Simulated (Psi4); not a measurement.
# Run report: GeNH$_{4}$Cl, single-point calculation (part 1 of 2)

- system: GeNH$_{4}$Cl
- method: CAM-B3LYP/def2-SVP, UKS (Psi4 1.11)

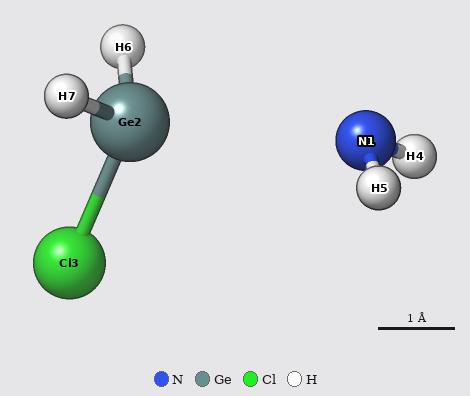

Figure 1. The structure as given in the input (ball-and-stick view, seen at a tilt; atoms are numbered from 1 in the order of the input). Sticks mark near contacts. Bond lengths as drawn: Cl–Ge 2.18 Å, Ge–H 1.53 Å and H–N 1.01 Å.

## Input file (input.inp)
```
memory 1600 mb

molecule m {
  0 1
  N     -3.57375745     1.74849555    -2.99224526
  Ge     1.09585218     0.00623610     0.66745127
  Cl     0.74549696    -3.88263130     1.95492168
  H     -5.28962877     1.76984946    -2.15490761
  H     -3.69847937     0.80212071    -4.64575562
  H      1.05692382     1.63442413     3.05606509
  H      3.55306306     0.11584021    -0.85151059
  units au
  symmetry c1
}

set reference uks
set guess_mix true

set reference uhf
set stability_analysis follow
set max_attempts 5
energy("scf/def2-SVP")
set reference uks
set stability_analysis none
set guess read
set guess_mix false

e, wfn = energy("cam-b3lyp/def2-SVP", return_wfn=True)
```

Run on 1 thread of AMD EPYC (Zen 3), 32 GiB of memory available, shared host.

Launch command:
```bash
psi4 input.inp input.out -n 1
```

## The program's output
```
Psi4 1.11 release

   => Loading Basis Set <=

    Name: DEF2-SVP
    Role: ORBITAL
    Keyword: BASIS

         ---------------------------------------------------------
                                   SCF
                              UHF Reference
                        1 Threads,   1525 MiB Core
         ---------------------------------------------------------

  ==> Geometry <==

    Molecular point group: c1
    Full point group: C1

    Geometry (in Bohr), charge = 0, multiplicity = 1:

       Center              X                  Y                   Z               Mass
    ------------   -----------------  -----------------  -----------------  -----------------
         N           -3.988334040657     2.587339850507    -3.552952613347    14.003074004430
         GE           0.681275589343     0.845080400507     0.106743916653    73.921177761000
         CL           0.330920369343    -3.043786999493     1.394214326653    34.968852682000
         H           -5.704205360657     2.608693760507    -2.715614963347     1.007825032230
         H           -4.113055960657     1.640965010507    -5.206462973347     1.007825032230
         H            0.642347229343     2.473268430507     2.495357736653     1.007825032230
         H            3.138486469343     0.954684510507    -1.412217943347     1.007825032230

  Running in c1 symmetry.

  Rotational constants: A =      0.23099  B =      0.07057  C =      0.05574 [cm^-1]
  Rotational constants: A =   6924.82412  B =   2115.50365  C =   1671.08616 [MHz]
  Nuclear repulsion =  233.199467499871645

  Charge       = 0
  Multiplicity = 1
  Electrons    = 60
  Nalpha       = 30
  Nbeta        = 30

  ==> Algorithm <==

  SCF Algorithm Type is DF.
  DIIS enabled.
  MOM disabled.
  Fractional occupation disabled.
  Guess Type is SAD.
  Energy threshold   = 1.00e-06
  Density threshold  = 1.00e-06
  Integral threshold = 1.00e-12

  ==> Primary Basis <==

  Basis Set: DEF2-SVP
    Blend: DEF2-SVP
    Number of shells: 38
    Number of basis functions: 84
    Number of Cartesian functions: 89
    Spherical Harmonics?: true
    Max angular momentum: 2

   => Loading Basis Set <=

    Name: (DEF2-SVP AUX)
    Role: JKFIT
    Keyword: DF_BASIS_SCF

  ==> Integral Setup <==

  DFHelper Memory: AOs need 0.030 GiB; user supplied 1.118 GiB.
  SCF_SUBTYPE=INCORE selected. In-core MEM_DF algorithm will be used.
  Using in-core AOs.

  ==> MemDFJK: Density-Fitted J/K Matrices <==

    J tasked:                   Yes
    K tasked:                   Yes
    wK tasked:                   No
    Memory [MiB]:              1144
    Algorithm:                 Core
    Schwarz Cutoff:           1E-12
    Mask sparsity (%):       7.4263
    Fitting Condition:        1E-10

   => Auxiliary Basis Set <=

  Basis Set: (DEF2-SVP AUX)
    Blend: DEF2-UNIVERSAL-JKFIT
    Number of shells: 147
    Number of basis functions: 543
    Number of Cartesian functions: 699
    Spherical Harmonics?: true
    Max angular momentum: 5

  Minimum eigenvalue in the overlap matrix is 1.9404582058E-02.
  Reciprocal condition number of the overlap matrix is 5.0061124880E-03.
    Using symmetric orthogonalization.

  ==> Pre-Iterations <==

  SCF Guess: Superposition of Atomic Densities via on-the-fly atomic UHF (no occupation information).

   -------------------------
    Irrep   Nso     Nmo
   -------------------------
     A         84      84
   -------------------------
    Total      84      84
   -------------------------

  ==> Iterations <==

                           Total Energy        Delta E     RMS |[F,P]|

   @DF-UHF iter SAD: -2586.19296548283864   -2.58619e+03   0.00000e+00
  Mixing beta HOMO/LUMO orbitals (30,31)
   @DF-UHF iter   1: -2589.93103490854310   -3.73807e+00   2.48274e-02 DIIS/ADIIS
   @DF-UHF iter   2: -2590.57402808202232   -6.42993e-01   1.93508e-02 DIIS/ADIIS
   @DF-UHF iter   3: -2590.97463376854193   -4.00606e-01   1.05596e-02 DIIS/ADIIS
   @DF-UHF iter   4: -2591.14053610892597   -1.65902e-01   8.16014e-04 DIIS/ADIIS
   @DF-UHF iter   5: -2591.14456123911805   -4.02513e-03   2.60458e-04 DIIS/ADIIS
   @DF-UHF iter   6: -2591.14518876814782   -6.27529e-04   1.29655e-04 DIIS/ADIIS
   @DF-UHF iter   7: -2591.14548407711482   -2.95309e-04   7.10435e-05 DIIS
   @DF-UHF iter   8: -2591.14562061793458   -1.36541e-04   5.00923e-05 DIIS
   @DF-UHF iter   9: -2591.14571615347040   -9.55355e-05   3.58943e-05 DIIS
   @DF-UHF iter  10: -2591.14579194829457   -7.57948e-05   2.04093e-05 DIIS
   @DF-UHF iter  11: -2591.14581746529211   -2.55170e-05   8.94945e-06 DIIS
   @DF-UHF iter  12: -2591.14582112959260   -3.66430e-06   3.54529e-06 DIIS
   @DF-UHF iter  13: -2591.14582142518611   -2.95594e-07   1.23678e-06 DIIS
   @DF-UHF iter  14: -2591.14582145019267   -2.50066e-08   3.12682e-07 DIIS
  Energy and wave function converged.

    Wavefunction stable under totally symmetric rotations.
    Lowest totally symmetric eigenvalue: 0.068272
    Lowest UHF->UHF stability eigenvalues:
       A 0.068272

    Stability analysis over.

  ==> Post-Iterations <==

   @Spin Contamination Metric:   9.783357555E-01
   @S^2 Expected:                0.000000000E+00
   @S^2 Observed:                9.783357555E-01
   @S   Expected:                0.000000000E+00
   @S   Observed:                0.000000000E+00

    Orbital Energies [Eh]
    ---------------------

    Alpha Occupied:

       1A   -405.222428     2A   -104.761736     3A    -52.150303
       4A    -46.252167     5A    -46.250828     6A    -46.250268
       7A    -15.599301     8A    -10.524792     9A     -7.999307
      10A     -7.997044    11A     -7.995643    12A     -7.205126
      13A     -5.186580    14A     -5.183047    15A     -5.178766
      16A     -1.661624    17A     -1.657820    18A     -1.656877
      19A     -1.653663    20A     -1.652099    21A     -1.158300
      22A     -1.053166    23A     -0.676404    24A     -0.672150
      25A     -0.522119    26A     -0.503127    27A     -0.500555
      28A     -0.479488    29A     -0.441047    30A     -0.424497

    Alpha Virtual:

      31A      0.050134    32A      0.151679    33A      0.172016
      34A      0.198968    35A      0.213990    36A      0.252487
      37A      0.304642    38A      0.430224    39A      0.466928
      40A      0.530789    41A      0.546863    42A      0.580484
      43A      0.617978    44A      0.660011    45A      0.681326
      46A      0.778728    47A      0.807728    48A      0.836902
      49A      0.908943    50A      0.936918    51A      1.021718
      52A      1.026049    53A      1.061334    54A      1.066854
      55A      1.089024    56A      1.092019    57A      1.145162
      58A      1.152229    59A      1.225905    60A      1.254705
      61A      1.263103    62A      1.502256    63A      1.569572
      64A      1.621213    65A      1.713192    66A      1.749771
      67A      1.838341    68A      1.888946    69A      1.943715
      70A      1.967643    71A      2.133109    72A      2.208175
      73A      2.377822    74A      2.418593    75A      2.755850
      76A      2.784143    77A      2.791140    78A      2.851810
      79A      2.865236    80A      2.987181    81A      3.062025
      82A      3.066901    83A      3.424485    84A      3.676512

    Beta Occupied:

       1A   -405.225209     2A   -104.762745     3A    -52.151956
       4A    -46.254239     5A    -46.252398     6A    -46.251162
       7A    -15.568019     8A    -10.525877     9A     -8.001198
      10A     -7.998258    11A     -7.997567    12A     -7.211478
      13A     -5.191632    14A     -5.187592    15A     -5.183898
      16A     -1.663542    17A     -1.661101    18A     -1.658396
      19A     -1.656726    20A     -1.655047    21A     -1.062029
      22A     -1.042130    23A     -0.722326    24A     -0.648955
      25A     -0.515092    26A     -0.496980    27A     -0.474961
      28A     -0.453722    29A     -0.429969    30A     -0.317990

    Beta Virtual:

      31A      0.121121    32A      0.135856    33A      0.175465
      34A      0.181291    35A      0.191569    36A      0.257294
      37A      0.297884    38A      0.425693    39A      0.453983
      40A      0.504555    41A      0.515452    42A      0.518695
      43A      0.597248    44A      0.625432    45A      0.660687
      46A      0.776769    47A      0.818563    48A      0.843850
      49A      0.912138    50A      1.016698    51A      1.026752
      52A      1.052491    53A      1.065973    54A      1.080075
      55A      1.093414    56A      1.094944    57A      1.132734
      58A      1.193774    59A      1.218409    60A      1.253178
      61A      1.259407    62A      1.542660    63A      1.564321
      64A      1.631558    65A      1.701778    66A      1.787114
      67A      1.831475    68A      1.878432    69A      1.940151
      70A      1.959228    71A      2.125260    72A      2.198484
      73A      2.427679    74A      2.454731    75A      2.763585
      76A      2.780153    77A      2.830849    78A      2.842119
      79A      2.944742    80A      2.978979    81A      3.053302
      82A      3.091134    83A      3.459063    84A      3.690317

    Final Occupation by Irrep:
              A
    DOCC [    30 ]
    SOCC [     0 ]
    NA   [    30 ]
    NB   [    30 ]

  @DF-UHF Final Energy: -2591.14582145019267

   => Energetics <=

    Nuclear Repulsion Energy =            233.1994674998716448
    One-Electron Energy =               -4071.9979847296253865
    Two-Electron Energy =                1247.6526957795610997
    Total Energy =                      -2591.1458214501926705

  UHF NO Occupations:
  HONO-2 :   28  A 1.9986651
  HONO-1 :   29  A 1.9976284
  HONO-0 :   30  A 1.1800804
  LUNO+0 :   31  A 0.8199196
  LUNO+1 :   32  A 0.0023716
  LUNO+2 :   33  A 0.0013349
  LUNO+3 :   34  A 0.0008501

Computation Completed

Properties will be evaluated at   0.000000,   0.000000,   0.000000 [a0]

Properties computed using the SCF density matrix

 Multipole Moments:

 ------------------------------------------------------------------------------------
     Multipole            Electronic (a.u.)      Nuclear  (a.u.)        Total (a.u.)
 ------------------------------------------------------------------------------------

 L = 1.  Multiply by 2.5417464519 to convert [e a0] to [Debye]
 Dipole X            :          5.8326514           -6.5283008           -0.6956494
 Dipole Y            :         -0.4122055            1.0871845            0.6749790
 Dipole Z            :          3.8854220           -4.5921576           -0.7067356
 Magnitude           :                                                    1.1995832

 ------------------------------------------------------------------------------------

	total time  =          3 seconds =       0.05 minutes

   => Loading Basis Set <=

    Name: DEF2-SVP
    Role: ORBITAL
    Keyword: BASIS

         ---------------------------------------------------------
                                   SCF
                              UKS Reference
                        1 Threads,   1525 MiB Core
         ---------------------------------------------------------

  ==> Geometry <==

    Molecular point group: c1
    Full point group: C1

    Geometry (in Bohr), charge = 0, multiplicity = 1:
```

Timing: the Psi4 run behind this (7 atoms in its input) took 14 s of wall time on one thread of AMD EPYC 7R43 (Zen 3). The machine was shared with other jobs, which can slow a run.
